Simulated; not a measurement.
# Simulated STM of Ni(100)-c(2x2)-Te, hollow site, part 3 of 3

Wanted: filled- and empty-state images of Ni(100)-c(2x2)-Te, hollow site.

Plane-wave DFT, PBE-D3(BJ), built-in PAW (the session's first sound run).

So far, work function, upper face (eV): step 2 (relaxing the slab) 4.12; step 3 (band densities for the images) 4.10.

**4. Another functional: hamiltonian.xc = "lda"**

This step: plane-wave DFT, LDA, built-in PAW; Tersoff-Hamann images, but for the change named below.

The geometry is kept and the functional is LDA; other changes against the main runs: but for the change named below files and no dispersion term, which doesn't act on the electrons.

Contents of input.yaml:

```yaml
crystal:
  lattice:
    - [3.52, 0.0, 0.0]
    - [0.0, 3.52, 0.0]
    - [0.0, 0.0, 24.2903173879]
  atoms:
    - { symbol: Ni, position: [0.0, 0.5, 0.3499336737], spin: 0.7 }
    - { symbol: Ni, position: [0.5, 0.0, 0.3499336737], spin: 0.7 }
    - { symbol: Ni, position: [0.0, 0.0, 0.4223905285], spin: 0.7 }
    - { symbol: Ni, position: [0.5, 0.5, 0.4223905285], spin: 0.7 }
    - { symbol: Ni, position: [0.0, 0.5, 0.4929899503], spin: 0.7 }
    - { symbol: Ni, position: [0.5, 0.0, 0.4939515492], spin: 0.7 }
    - { symbol: Ni, position: [0.0, 0.0, 0.5654842348], spin: 0.7 }
    - { symbol: Ni, position: [0.5, 0.5, 0.5654842348], spin: 0.7 }
    - { symbol: Te, position: [0.5, 0.0, 0.6390243009] }
magnetization:
  spin_polarized: true
kpoints:
  mp_grid: { grid: [18, 18, 1] }
hamiltonian:
  xc: lda
scf:
  occupations: { method: fermi_dirac, width: 0.05 }
  convergence: { dr2_threshold: 1.0e-09 }
  n_extra_bands: 20
efield:
  axis: 3
  dipole_correction: true
  ramp_position: 0.97
  ramp_width: 0.06
output:
  band_densities: [{ e_range: [-1.0, 0] }, { e_range: [0, 1.0] }]
  write_potential: true
  write_density: true
  volumetric_format: npy
```

The run is started by

```
$ dft run input.yaml --threads 4 --pin off --max-ram 12288MiB --backend cpu --events-out ev --progress --plain --runs-dir out
```

Numbers of over 12 decimals in the logs are rounded to 6 here.

The log of the run:

```text
[...]
Crystal: 9 atoms, lattice volume = 300.967 Å³
Basis set: ecut = 420 eV, 5885 PW (Γ)
Bands: 100, of which v1, the nominal top of the filled ones, is band 80 counted from 1 (79 counted from 0)
Symmetry: 8 space group operations
k-points: 55 of 324
[...]
Starting moments: Σ|m| = 5.6 μB on 8 of 9 sites
[...]
SCF iter   1: F=—  HF=-53003.944567 eV  |F-HF|=—  |Δ(HF+E_count)|=         —  Δρ=2.71e-2 (↑2.63e-2 ↓2.71e-2)  dr2=2.43e1  dr2_m=1.02e0  M=5.126 μB ∫|m|=5.391 μB  β_m=1.00  ethr=3.10e-3  p=0.000 e·Å  D=1.07e-6 V/Å  ΔV_dip=-0.00 eV  dr2_dipole=4.10e0  V_vac-E_F(+/−)=7.13/7.13 eV  ⟨swp⟩=10.0  Hψ=55722  notcnv=0  defer=435
[...]
SCF iter  25: F=-53011.835383 eV  HF=-53011.835383 eV  |F-HF|=4.95e-10  |Δ(HF+E_count)|=  7.28e-12  Δρ=6.12e-8 (↑1.15e-8 ↓6.12e-8)  dr2=3.83e-11  dr2_m=2.58e-12  M=4.361 μB ∫|m|=4.810 μB  ethr=1.00e-12  p=0.063 e·Å  D=3.80e-2 V/Å  ΔV_dip=-0.92 eV  dr2_dipole=2.10e-12  V_vac-E_F(+/−)=4.35/5.28 eV  ⟨swp⟩=1.2  Hψ=22576  notcnv=0
SCF 1 converged in 25 iterations: F = -53011.835383 eV  dr2 = 3.83e-11
[...]
SCF converged after 25 iterations
an eigenvalue changed by more than its tolerance at an iteration that met the thresholds in force, so the SCF went on 3 times, its first undamped step at iteration 22: the last check found none over its tolerance
Magnetization: 4.3611 μB (82.1806 up, 77.8194 down)
Absolute magnetization: 4.8148 μB (∫|ρ↑−ρ↓|, with the PAW one-centre terms)
[...]
Per-site moments (μB) at R_I (Å): [(0.720652, 1.026719), (0.770238, 1.026719), (0.656480, 1.013644), (0.656480, 1.013644), (0.657988, 1.013644), (0.476779, 1.020192), (0.289248, 1.020192), (0.289248, 1.020192), (0.011153, 1.034422)]
Free energy (F): -53011.835383 eV
[...]
Internal energy: -53011.709973 eV  (E = F + TS)
E sigma→0 (E₀):  -53011.772678 eV
Entropy (-TS):   -0.125410 eV (-13.934 meV/atom)
Fermi energy:    3.228108 eV
Dipole field:    D = 0.038024 V/Å  (p = 0.063244 e·Å, saw-weighted, corrected)
Work function:   Φ+ = 4.3545 eV   Φ− = 5.2781 eV
[...]
--- Band table (eV; the first three rows and the last of 110) ---
  k-point 0 ↑: bands = [... 76 lower, 2.7224, 2.7408, 2.8425, 2.8777, 3.0221, 3.0716, 3.8940, 3.8940, ... 16 higher]
  k-point 1 ↑: bands = [... 76 lower, 2.7301, 2.7483, 2.7996, 2.8471, 2.9824, 3.0371, 3.7247, 3.9539, ... 16 higher]
  k-point 2 ↑: bands = [... 76 lower, 2.6877, 2.7224, 2.7833, 2.8953, 2.9615, 2.9762, 3.3651, 4.0907, ... 16 higher]
  k-point 54 ↓: bands = [... 76 lower, 3.2203, 3.2661, 3.3747, 3.3747, 3.4444, 3.8333, 4.0069, 4.0069, ... 16 higher]
--- Band densities, each state counted as filled ---
  window                                       electrons  max residual (eV)  cut levels
  e_range: [-1, 0]                  9.277778 + 10.780864             3.5e-6           0
  e_range: [0, 1]                    1.935185 + 5.780864             4.9e-4           0
```

The job ended after 4.1 min (4 threads of Arm Neoverse V2, shared host; peak memory 3.3 GiB; 16 min of CPU time).

This step gave:

```
energy at zero smearing        : -53011.7727 eV
total moment                   : 4.361 μB
work function, upper face      : 4.355 eV
work function, lower face      : 5.278 eV
dipole along the normal        : 0.06324 e·Å
decay constant at -1 V         : 1.205 Å⁻¹
decay constant at +1 V         : 1.100 Å⁻¹
step between the vacuum levels : -0.9236 eV
```

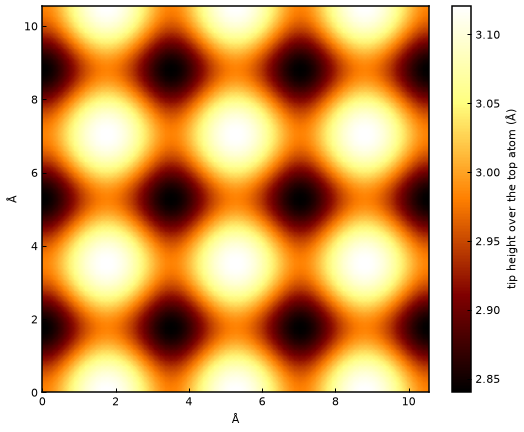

Tip height over the top atom over a1 and a2. Constant current at the density 1.372e-04 e/Å^3, sample bias -1 V. The cell is repeated, with its origin at the lower left corner.

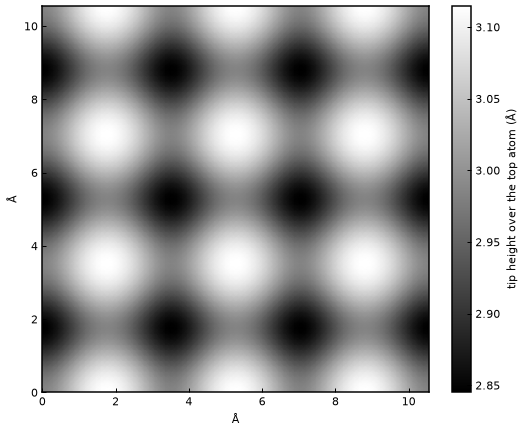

Tip height over the top atom over a1 and a2. Constant current at the density 1.482e-04 e/Å^3, sample bias -1 V, tip polarisation 0.4 along the up spin. The cell is repeated, with its origin at the lower left corner.

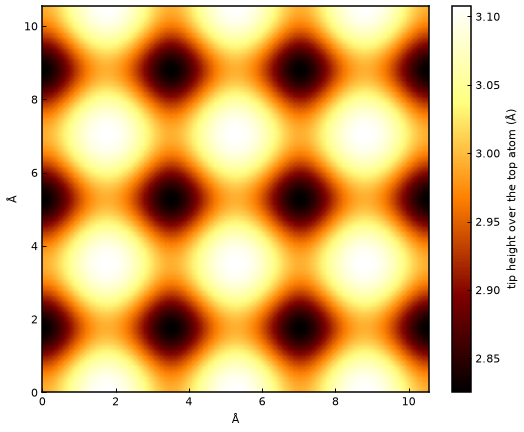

Tip height over the top atom over a1 and a2. Constant current at the density 2.764e-04 e/Å^3, sample bias +1 V. The cell is repeated, with its origin at the lower left corner.

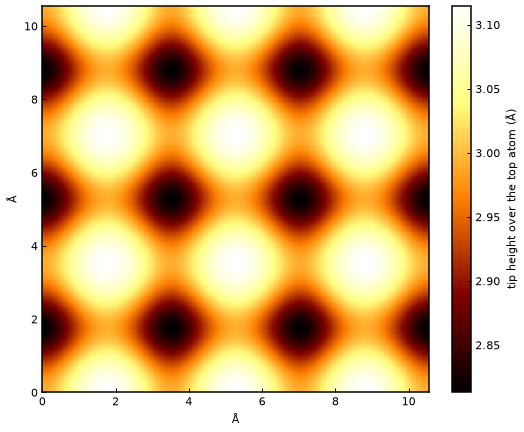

Tip height over the top atom over a1 and a2. Constant current at the density 2.727e-04 e/Å^3, sample bias +1 V, tip polarisation 0.4 along the up spin. The cell is repeated, with its origin at the lower left corner.

Site moment by atom:

| atom | site moment (μB) |
| --- | --- |
| Ni1 | 0.721 |
| Ni2 | 0.770 |
| Ni3 | 0.656 |
| Ni4 | 0.656 |
| Ni5 | 0.658 |
| Ni6 | 0.477 |
| Ni7 | 0.289 |
| Ni8 | 0.289 |
| Te9 | 0.011 |

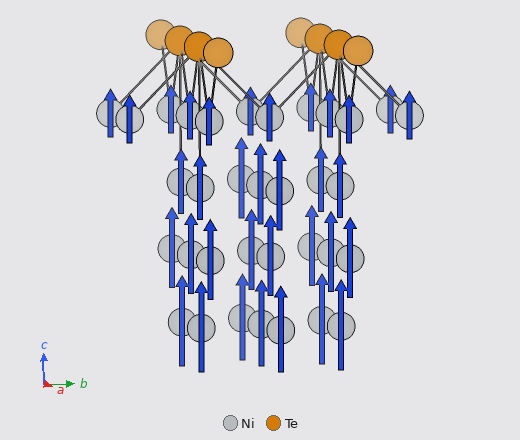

Site moment as arrows, the longest 0.770 μB. Up and down stand for the sign. Arrows give size and sign along the axis of quantisation, drawn up and down the page. Each arrow also spans its atom, so small moments look longer than they are. 2×1×1 cells are drawn. Some periodic images of atoms are drawn too.

The work function comes to 4.35 eV, +0.26 eV from the first level.

**5. Another functional: hamiltonian.xc = "rpbe"**

This step: plane-wave DFT, RPBE, built-in PAW; Tersoff-Hamann images, but for the change named below.

The geometry is kept and the functional is RPBE; other changes against the main runs: but for the change named below files and no dispersion term, which doesn't act on the electrons.

input.yaml, as its differences from that of step 4:

```diff
@@ -20,3 +20,3 @@
 hamiltonian:
-  xc: lda
+  xc: rpbe
 scf:
```

The log of the run:

```text
[...]
Crystal: 9 atoms, lattice volume = 300.967 Å³
Basis set: ecut = 420 eV, 5885 PW (Γ)
Bands: 100, of which v1, the nominal top of the filled ones, is band 80 counted from 1 (79 counted from 0)
Symmetry: 8 space group operations
k-points: 55 of 324
[...]
Starting moments: Σ|m| = 5.6 μB on 8 of 9 sites
[...]
SCF iter   1: F=—  HF=-53736.740678 eV  |F-HF|=—  |Δ(HF+E_count)|=         —  Δρ=2.46e-2 (↑2.46e-2 ↓2.25e-2)  dr2=2.39e1  dr2_m=9.88e-1  M=5.236 μB ∫|m|=5.565 μB  β_m=1.00  ethr=3.10e-3  p=0.000 e·Å  D=1.07e-6 V/Å  ΔV_dip=-0.00 eV  dr2_dipole=3.99e0  V_vac-E_F(+/−)=6.75/6.75 eV  ⟨swp⟩=9.9  Hψ=55112  notcnv=0  defer=432
[...]
SCF iter  19: F=-53745.359605 eV  HF=-53745.359605 eV  |F-HF|=8.08e-10  |Δ(HF+E_count)|=  3.06e-10  Δρ=1.99e-7 (↑5.85e-8 ↓1.99e-7)  dr2=3.74e-10  dr2_m=1.79e-11  M=4.750 μB ∫|m|=5.456 μB  ethr=1.00e-12  p=0.052 e·Å  D=3.13e-2 V/Å  ΔV_dip=-0.76 eV  dr2_dipole=8.96e-11  V_vac-E_F(+/−)=4.00/4.76 eV  ⟨swp⟩=12.8  Hψ=42893  notcnv=0
SCF 1 converged in 19 iterations: F = -53745.359605 eV  dr2 = 3.74e-10
[...]
SCF converged after 19 iterations
Magnetization: 4.7501 μB (82.3751 up, 77.6249 down)
Absolute magnetization: 5.4620 μB (∫|ρ↑−ρ↓|, with the PAW one-centre terms)
[...]
Per-site moments (μB) at R_I (Å): [(0.762923, 1.026719), (0.799562, 1.026719), (0.709189, 1.013644), (0.709189, 1.013644), (0.738675, 1.013644), (0.546651, 1.020192), (0.366881, 1.020192), (0.366881, 1.020192), (0.014974, 1.034422)]
Free energy (F): -53745.359605 eV
[...]
Internal energy: -53745.248476 eV  (E = F + TS)
E sigma→0 (E₀):  -53745.304041 eV
Entropy (-TS):   -0.111129 eV (-12.348 meV/atom)
Fermi energy:    3.718755 eV
Dipole field:    D = 0.031274 V/Å  (p = 0.052016 e·Å, saw-weighted, corrected)
Work function:   Φ+ = 3.9966 eV   Φ− = 4.7562 eV
[...]
--- Band table (eV; the first three rows and the last of 110) ---
  k-point 0 ↑: bands = [... 76 lower, 3.0926, 3.1423, 3.2203, 3.2213, 3.3843, 3.4827, 4.3487, 4.3487, ... 16 higher]
  k-point 1 ↑: bands = [... 76 lower, 3.1310, 3.1580, 3.1714, 3.2008, 3.3477, 3.4471, 4.1781, 4.4060, ... 16 higher]
  k-point 2 ↑: bands = [... 76 lower, 3.0897, 3.0934, 3.1433, 3.2662, 3.3647, 3.4064, 3.8143, 4.5404, ... 16 higher]
  k-point 54 ↓: bands = [... 76 lower, 3.7402, 3.7918, 3.8911, 3.8911, 3.9467, 4.2910, 4.4662, 4.4662, ... 16 higher]
--- Band densities, each state counted as filled ---
  window                                       electrons  max residual (eV)  cut levels
  e_range: [-1, 0]                  8.478395 + 10.592593             3.4e-6           0
  e_range: [0, 1]                    1.706790 + 5.981481             4.9e-4           0
```

It took 3 min on 4 threads; peak memory 3.3 GiB; 12 min of CPU time.

Numbers from this step:

```yaml
energy_at_zero_smearing: -53745.3040 eV
total_moment: 4.750 μB
work_function_upper_face: 3.997 eV
work_function_lower_face: 4.756 eV
dipole_along_the_normal: 0.05202 e·Å
decay_constant_at_minus_1_v: 1.155 Å⁻¹
decay_constant_at_plus_1_v: 1.024 Å⁻¹
step_between_the_vacuum_levels: -0.7596 eV
```

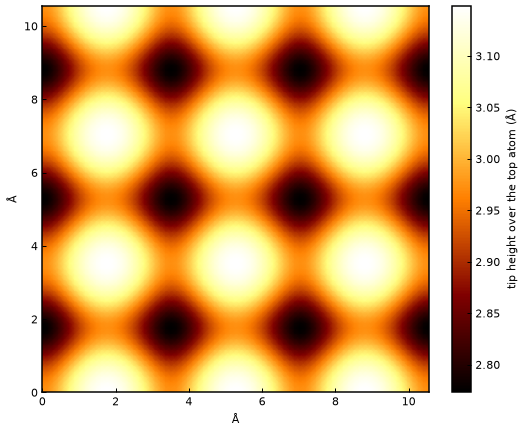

Tip height over the top atom over a1 and a2. Constant current at the density 1.519e-04 e/Å^3, sample bias -1 V. The cell is repeated, with its origin at the lower left corner.

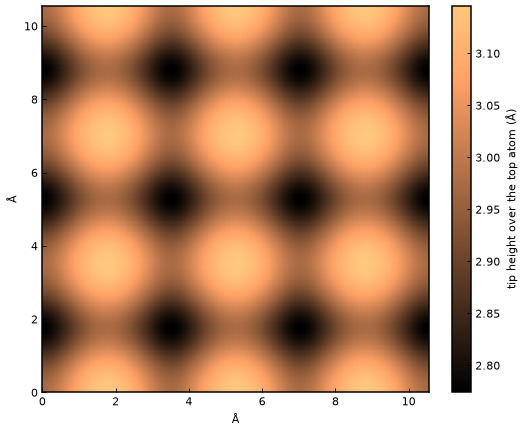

Tip height over the top atom over a1 and a2. Constant current at the density 1.684e-04 e/Å^3, sample bias -1 V, tip polarisation 0.4 along the up spin. The cell is repeated, with its origin at the lower left corner.

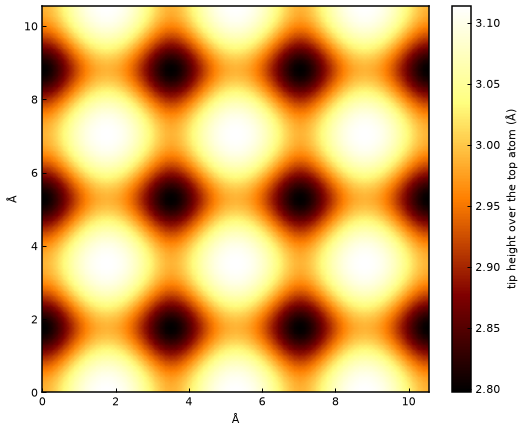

Tip height over the top atom over a1 and a2. Constant current at the density 2.988e-04 e/Å^3, sample bias +1 V. The cell is repeated, with its origin at the lower left corner.

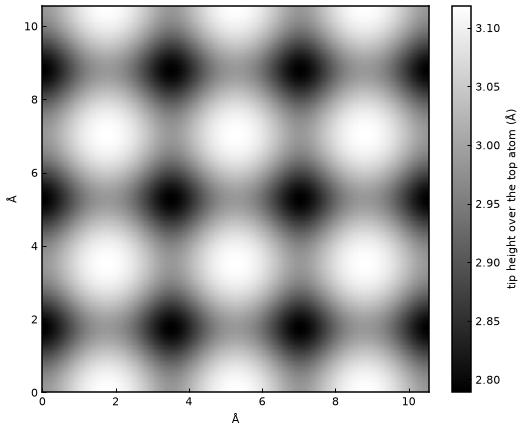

Tip height over the top atom over a1 and a2. Constant current at the density 2.926e-04 e/Å^3, sample bias +1 V, tip polarisation 0.4 along the up spin. The cell is repeated, with its origin at the lower left corner.

The work function comes to 4.00 eV, -0.10 eV from the first level.

**6. A changed input**

This step: plane-wave DFT, PBE-D3(BJ), built-in PAW; Tersoff-Hamann images.

A run with a changed input: it repeats the earlier run that gave the images with kpoints.mp_grid.grid from [18, 18, 1] to [4, 4, 1]; its output block differs too.

input.yaml, as its differences from that of step 5:

```diff
@@ -18,5 +18,6 @@
 kpoints:
-  mp_grid: { grid: [18, 18, 1] }
+  mp_grid: { grid: [4, 4, 1] }
 hamiltonian:
-  xc: rpbe
+  xc: pbe
+  dispersion: d3bj
 scf:
```

The log of the run:

```text
[...]
Crystal: 9 atoms, lattice volume = 300.967 Å³
Basis set: ecut = 420 eV, 5885 PW (Γ)
Bands: 100, of which v1, the nominal top of the filled ones, is band 80 counted from 1 (79 counted from 0)
Symmetry: 8 space group operations
k-points: 6 of 16
[...]
Starting moments: Σ|m| = 5.6 μB on 8 of 9 sites
[...]
SCF iter   1: F=—  HF=-53691.146054 eV  |F-HF|=—  |Δ(HF+E_count)|=         —  Δρ=2.93e-2 (↑2.93e-2 ↓2.40e-2)  dr2=2.52e1  dr2_m=1.38e0  M=4.409 μB ∫|m|=4.853 μB  β_m=1.00  ethr=3.10e-3  p=0.000 e·Å  D=1.07e-6 V/Å  ΔV_dip=-0.00 eV  dr2_dipole=4.37e0  V_vac-E_F(+/−)=6.83/6.83 eV  ⟨swp⟩=9.9  Hψ=6157  notcnv=0  defer=38
[...]
SCF iter  20: F=-53699.573051 eV  HF=-53699.573051 eV  |F-HF|=4.37e-10  |Δ(HF+E_count)|=  1.46e-11  Δρ=8.75e-8 (↑3.57e-8 ↓8.75e-8)  dr2=3.99e-11  dr2_m=3.48e-12  M=5.126 μB ∫|m|=5.849 μB  ethr=1.00e-12  p=0.046 e·Å  D=2.79e-2 V/Å  ΔV_dip=-0.68 eV  dr2_dipole=3.51e-16  V_vac-E_F(+/−)=4.24/4.92 eV  ⟨swp⟩=12.8  Hψ=4767  notcnv=0
SCF 1 converged in 20 iterations: F = -53699.573051 eV  dr2 = 3.99e-11
[...]
SCF converged after 20 iterations
Magnetization: 5.1255 μB (82.5628 up, 77.4372 down)
Absolute magnetization: 5.8551 μB (∫|ρ↑−ρ↓|, with the PAW one-centre terms)
[...]
Per-site moments (μB) at R_I (Å): [(0.779546, 1.026719), (0.811991, 1.026719), (0.742467, 1.013644), (0.742467, 1.013644), (0.760291, 1.013644), (0.584970, 1.020192), (0.455091, 1.020192), (0.455091, 1.020192), (0.038311, 1.034422)]
Free energy (F): -53699.573051 eV
[...]
Internal energy: -53699.462312 eV  (E = F + TS)
E sigma→0 (E₀):  -53699.517682 eV
Entropy (-TS):   -0.110739 eV (-12.304 meV/atom)
Fermi energy:    3.529869 eV
Dipole field:    D = 0.027900 V/Å  (p = 0.046405 e·Å, saw-weighted, corrected)
Work function:   Φ+ = 4.2392 eV   Φ− = 4.9169 eV
[...]
--- Band table (eV; the first three rows and the last of 12) ---
  k-point 0 ↑: bands = [... 76 lower, 2.8843, 2.9427, 2.9513, 3.0119, 3.1713, 3.2756, 4.2276, 4.2276, ... 16 higher]
  k-point 1 ↑: bands = [... 76 lower, 2.7011, 2.7595, 2.8013, 2.8645, 2.9195, 2.9921, 4.0750, 4.4232, ... 16 higher]
  k-point 2 ↑: bands = [... 76 lower, 2.4033, 2.5143, 2.7663, 2.8154, 2.8384, 3.0224, 3.6181, 4.1564, ... 16 higher]
  k-point 5 ↓: bands = [... 76 lower, 3.5354, 3.5788, 3.6906, 3.6906, 3.7635, 4.1032, 4.3373, 4.3373, ... 16 higher]
--- Band densities, each state counted as filled ---
  window                                       electrons  max residual (eV)  cut levels
  e_range: [-1, 0]                  8.437500 + 10.312500             2.0e-6           0
  e_range: [0, 1]                    1.562500 + 6.125000             4.6e-4           0
```

Run time: 17 s. Hardware: 4 threads; peak memory 1.1 GiB; 65 s of CPU time.

| quantity | this run | earlier run | difference |
| --- | --- | --- | --- |
| work function, upper face (eV) | 4.239 | 4.099 | 0.14 |
| work function, lower face (eV) | 4.917 | 4.926 | -0.0095 |
| dipole along the normal (e·Å) | 0.04641 | 0.05667 | -0.010 |
| total moment (μB) | 5.126 | 4.674 | 0.45 |
| decay constant at -1 V (Å⁻¹) | 1.181 | 1.174 | 0.0067 |
| corrugation at -1 V, setpoint from 3 Å (Å) | 0.2527 | 0.3471 | -0.094 |
| corrugation at -1 V, setpoint from 3 Å, polarised tip (Å) | 0.2352 | 0.3419 | -0.11 |
| decay constant at +1 V (Å⁻¹) | 1.068 | 1.049 | 0.019 |
| corrugation at +1 V, setpoint from 3 Å (Å) | 0.4071 | 0.3014 | 0.11 |

What moves beyond 0.01 in its unit (for the dipole 0.5 % and 5e-5 e·Å, for corrugations under 0.1 Å a tenth of their size): dipole along the normal (-0.0103 e·Å), total moment (+0.451 μB), work function, upper face (+0.14 eV), corrugation at -1 V, setpoint from 3 Å, polarised tip (-0.107 Å) and corrugation at +1 V, setpoint from 3 Å (+0.106 Å), among others.

The change shows in the results, which are not taken further.

**7. The same run with other settings**

An input spoilt on purpose, to show how the run answers: it repeats the earlier run that gave the images with efield.amplitude to 0 and efield.dipole_correction from true to false, and scf.max_iter set to 60; its output block differs too.

input.yaml, as its differences from that of step 6:

```diff
@@ -18,3 +18,3 @@
 kpoints:
-  mp_grid: { grid: [4, 4, 1] }
+  mp_grid: { grid: [18, 18, 1] }
 hamiltonian:
@@ -26,7 +26,9 @@
   n_extra_bands: 20
+  max_iter: 60
 efield:
   axis: 3
-  dipole_correction: true
+  dipole_correction: false
   ramp_position: 0.97
   ramp_width: 0.06
+  amplitude: 0
 output:
```

The log of the run:

```text
Error: invalid value for `efield.amplitude`: is zero with dipole_correction: false — the section would apply nothing; set a non-zero amplitude, enable dipole_correction, or remove the block
```

Elapsed: 0.02 s, on 4 threads; peak memory 0.031 GiB.

The input was rejected at the start.

The program's message: “Error: invalid value for `efield.amplitude`: is zero with dipole_correction: false — the section would apply nothing; set a non-zero amplitude, enable dipole_correction, or remove the block”

The fault put into the input: a field block that applies nothing.

**8. What came out**

```json
{
  "work function": "4.10 eV",
  "filled states, sample bias -0.3 V, setpoint the mean density at 3 Å": "corrugation 0.31 Å, highest over Te",
  "filled states, sample bias -0.3 V, setpoint the mean density at 5 Å": "corrugation 0.067 Å, highest over Te",
  "filled states, sample bias -1 V, setpoint the mean density at 3 Å": "corrugation 0.35 Å, highest over Te",
  "filled states, sample bias -1 V, setpoint the mean density at 5 Å": "corrugation 0.078 Å, highest over Te",
  "filled states, sample bias -2 V, setpoint the mean density at 3 Å": "corrugation 0.46 Å, highest over Te",
  "filled states, sample bias -2 V, setpoint the mean density at 5 Å": "corrugation 0.11 Å, highest over Te",
  "empty states, sample bias +0.3 V, setpoint the mean density at 3 Å": "corrugation 0.23 Å, highest over Te",
  "empty states, sample bias +0.3 V, setpoint the mean density at 5 Å": "corrugation 0.038 Å, highest over Te",
  "empty states, sample bias +1 V, setpoint the mean density at 3 Å": "corrugation 0.30 Å, highest over Te",
  "empty states, sample bias +1 V, setpoint the mean density at 5 Å": "corrugation 0.067 Å, highest over Te",
  "empty states, sample bias +2 V, setpoint the mean density at 3 Å": "corrugation 0.33 Å, highest over Te",
  "empty states, sample bias +2 V, setpoint the mean density at 5 Å": "corrugation 0.073 Å, highest over Te"
}
```

The bright spots lie over Te in the filled states and over Te in the empty states, with corrugations from 0.038 to 0.46 Å. Between 3 and 5 Å the density falls as exp(−2κz) with κ from 0.97 to 1.21 Å⁻¹, so the current drops by a factor of 6.9 to 11 per ångström. A spin-polarised tip changes the corrugation; over all biases run the largest change is from 0.31 to 0.33 Å. The Tersoff-Hamann model takes an s-wave tip and leaves out forces between tip and sample. The in-plane cell was held at the value typed in, not relaxed. The magnetic order is the one reached from the typed start; other orders were not compared. Spin-orbit coupling is left out, which matters for the bands of elements this heavy.

[Logs are printed without paths, hosts, clocks, repeated set-up lines and the standing remarks that a program may print on its own settings, such as how far it seeks lower states.]

[Hosts, paths, dates, database ids (printed as entryN), source tags and the programs' standing remarks are cut or masked in the printed files.]
